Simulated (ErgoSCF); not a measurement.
**BP86/Ahlrichs VDZ run of C8H18 (SMILES CCCC(C)CCC)**

Aim: the vertical electron affinity of C8H18 at BP86/Ahlrichs VDZ, from 2 runs. 

Program for the calculation: ErgoSCF 3.8.

2 further runs of the same task are left out: 2 set aside as unsound or not needed.

## 1. The system as given

The species is C8H18 (26 atoms), meant as a singlet with charge 0. As SMILES, `CCCC(C)CCC`. The coordinates come from a PBE0-D4/def2-TZVP relaxation. This is one conformer, not always the lowest.

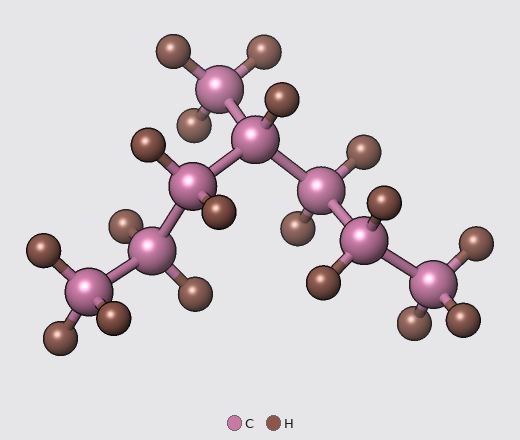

The structure, seen from a chosen angle (carbon pink, hydrogen brown).

## 2. A single-point energy at BP86/Ahlrichs VDZ

input.ego reads:

```
set_nthreads("env")
molecule_inline Angstrom
C       -0.811100      -1.040700      -2.907500
C       -0.776500      -0.191200      -1.648600
C       -0.772600      -1.037700      -0.384500
C       -0.788600      -0.265200       0.937300
C       -2.109600       0.461400       1.152200
C        0.381700       0.703600       1.090700
C        1.759500       0.075100       0.965300
C        2.879100       1.062100       1.246600
H       -1.708200      -1.665600      -2.935900
H       -0.805900      -0.425400      -3.810200
H        0.054100      -1.708300      -2.955400
H       -1.637400       0.485200      -1.643900
H        0.112100       0.448800      -1.669300
H       -1.644000      -1.703900      -0.403100
H        0.102400      -1.697100      -0.407700
H       -0.693300      -1.014800       1.734800
H       -2.145000       0.923500       2.142200
H       -2.958300      -0.223100       1.071500
H       -2.252800       1.257900       0.416900
H        0.301400       1.185200       2.073200
H        0.284400       1.514600       0.358000
H        1.833500      -0.773700       1.655700
H        1.889000      -0.340900      -0.039400
H        2.802900       1.466300       2.260000
H        2.840600       1.907400       0.553500
H        3.862400       0.596600       1.147300
EOF
basis = "Ahlrichs-VDZ"
tmpdir = "."
scf.max_number_of_iterations = 150
scf.output_mulliken_pop = 1
scf.use_diagonalization = 1
XC.type = "Turbo"
run "BP86"
```

Started as:

```sh
$ ergo < input.ego
```

The program printed, shortened:

```text
[...]
INDF Weighted mixed functional:
[...]
INSC Energy   1 =       -188.59479774051
[...]
INDE E_LUMO =          0.03458623439
[...]
INSC Energy  16 =       -315.35566989097  ( diff     -0.000000000001705 )
[...]
RESC CONVERGED after  16 iterations.
RESC FINAL ENERGY:       -315.35566989097
[...]
INSC SCF: dipole_moment_x [atomic units] =       0.01725975
INSC SCF: dipole_moment_y [atomic units] =      -0.00350330
INSC SCF: dipole_moment_z [atomic units] =       0.00764163
[...]
```

It took 55 s on 1 thread of Arm Neoverse V1, shared host; peak memory 0.26 GiB.

## 3. The doublet anion

job.ego reads:

```
set_nthreads("env")
molecule_inline Angstrom
C       -0.811100      -1.040700      -2.907500
C       -0.776500      -0.191200      -1.648600
C       -0.772600      -1.037700      -0.384500
C       -0.788600      -0.265200       0.937300
C       -2.109600       0.461400       1.152200
C        0.381700       0.703600       1.090700
C        1.759500       0.075100       0.965300
C        2.879100       1.062100       1.246600
H       -1.708200      -1.665600      -2.935900
H       -0.805900      -0.425400      -3.810200
H        0.054100      -1.708300      -2.955400
H       -1.637400       0.485200      -1.643900
H        0.112100       0.448800      -1.669300
H       -1.644000      -1.703900      -0.403100
H        0.102400      -1.697100      -0.407700
H       -0.693300      -1.014800       1.734800
H       -2.145000       0.923500       2.142200
H       -2.958300      -0.223100       1.071500
H       -2.252800       1.257900       0.416900
H        0.301400       1.185200       2.073200
H        0.284400       1.514600       0.358000
H        1.833500      -0.773700       1.655700
H        1.889000      -0.340900      -0.039400
H        2.802900       1.466300       2.260000
H        2.840600       1.907400       0.553500
H        3.862400       0.596600       1.147300
EOF
scf.output_mulliken_pop = 1
scf.use_diagonalization = 1
basis = "Ahlrichs-VDZ"
charge = -1
spin_polarization = 1
scf.max_number_of_iterations = 150
XC.type = "Turbo"
tmpdir = "."
run "BP86"
```

Started as:

```sh
$ ergo < job.ego
```

The program printed, shortened:

```text
[...]
INDF Weighted mixed functional:
[...]
INSC Energy   1 =       -190.60527870358
[...]
INDE E_LUMO =          0.16945967442
[...]
INSC Energy  35 =       -315.26044561971  ( diff     -0.000000000001819 )
[...]
RESC CONVERGED after  35 iterations.
RESC FINAL ENERGY:       -315.26044561971
RESC FINAL <S2> =          0.75057434387
[...]
INSC SCF: dipole_moment_x [atomic units] =      -0.18693944
INSC SCF: dipole_moment_y [atomic units] =       0.10697465
INSC SCF: dipole_moment_z [atomic units] =       0.02352410
[...]
```

Wall time 2.5 min (1 thread of Arm Neoverse V1, shared host); peak memory 0.26 GiB.

## 4. Summary of results

Level: BP86/Ahlrichs VDZ.

| quantity | value |
| --- | --- |
| singlet C8H18: total energy | -315.35567 Eh |
| singlet C8H18: dipole moment | 0.05 D |
| doublet anion: total energy | -315.26045 Eh |
| doublet anion: ⟨S²⟩ | 0.751 |
| vertical electron affinity (to the doublet anion) | -2.591 eV |

The anion lies 2.59 eV (60 kcal/mol) above the neutral: the electron isn't bound at this level, and such a value depends on the basis. Without diffuse functions anions come out too high. Mulliken charges (singlet C8H18) run from -0.24 on C1 to +0.09 on H10.
